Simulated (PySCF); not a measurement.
**C₁₁H₂₀GaN (SMILES C[CH2][Ga]([CH2]C)([CH2]C)<-[n]1ccccc1): density, localisation and related maps**

```csv
atom,x (Å),y (Å),z (Å)
Ga,0.0233,-0.2290,-0.9612
N,0.0794,-0.1419,1.1884
C,-0.9359,0.4002,1.8662
C,-0.9641,0.4350,3.2560
C,0.1051,-0.1140,3.9596
C,1.1621,-0.6761,3.2473
C,1.1082,-0.6678,1.8581
H,-1.7455,0.8198,1.2636
H,-1.8129,0.8870,3.7717
H,0.1156,-0.1025,5.0520
H,2.0215,-1.1157,3.7563
H,1.9116,-1.0910,1.2495
C,1.9880,-0.2106,-1.3686
C,2.2734,0.1362,-2.8293
H,2.4402,-1.1905,-1.1289
H,2.4878,0.5242,-0.7111
H,3.3519,0.1642,-3.0652
H,1.8168,-0.5934,-3.5192
H,1.8616,1.1231,-3.0999
C,-0.9540,1.4782,-1.3477
C,-0.2508,2.7383,-0.8526
H,-1.9904,1.4348,-0.9640
H,-1.0712,1.5251,-2.4458
H,-0.7824,3.6689,-1.1198
H,-0.1350,2.7448,0.2453
H,0.7675,2.8202,-1.2677
C,-0.9730,-1.9516,-1.1840
C,-2.3770,-1.9735,-0.5896
H,-0.3632,-2.7682,-0.7573
H,-1.0216,-2.1640,-2.2674
H,-2.9052,-2.9290,-0.7571
H,-2.3634,-1.8133,0.5029
H,-3.0129,-1.1796,-1.0163
```

Geometry: PBE0-D3(BJ)/def2-SVP.

Computed with PySCF, PBE0/def2-SVPD, SCF density, gas phase.

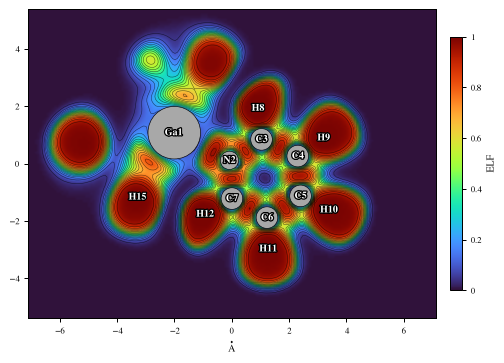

Figure 1. ELF on the plane of atoms C7, C6 and H11. Grey discs cover the atomic cores.

> Interpret the plot.

Atoms in the plane: Ga, N, C and H. C–N (1.34 Å): the ELF peaks at about 0.90 between the atoms; a covalent bond. C–C (1.39 Å): the ELF peaks at about 0.95 between the atoms: a covalent bond. Ga–N (2.15 Å): the ELF peaks at about 0.95 in the valence shell of N, 0.6 Å from its nucleus, and is about 0.30 at the midpoint. C–H (1.09 Å): the ELF climbs to about 1 towards the hydrogen, as it does in any bond to H: a covalent bond by its length.

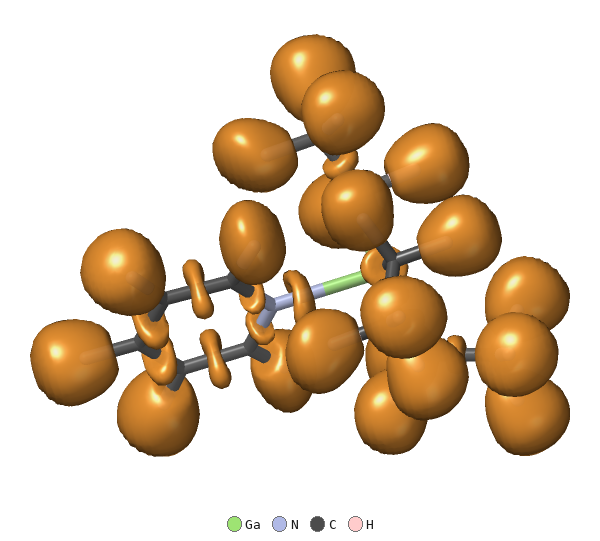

Figure 2. Isosurface of the ELF at 0.85 (orange), seen at a tilt. Core shells and regions of very low density are left out.

> What do the ELF domains correspond to?

The surface consists of seven regions between bonded C–C atoms (shared pairs), two regions between bonded C–N atoms (shared pairs), 20 regions around hydrogen nuclei, three lobes of the valence shell of C pointing towards Ga (polar bonds) and one lobe of the valence shell of N pointing towards Ga.

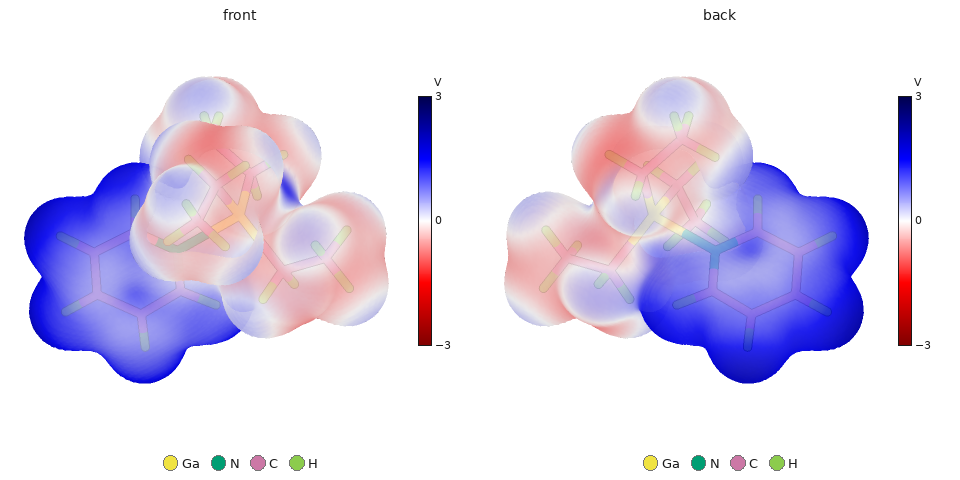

Figure 3. The molecular electrostatic potential painted on the density surface at 0.004 e/bohr³, seen from the front and from behind; red is negative and blue positive.

> Where is the surface potential most negative and most positive?

The most negative region (about −0.7 V) lies over C20 and C27, the most positive (about +2.0 V) over H9, H10 and H11.

Run time: the TDDFT PBE0/def2-SVPD run behind this (33 atoms in its input) needed 2.6 min of wall time on 2 threads of Intel Xeon 6975P-C, with a peak memory of 3.6 GiB. The host was shared, so the time is rough.
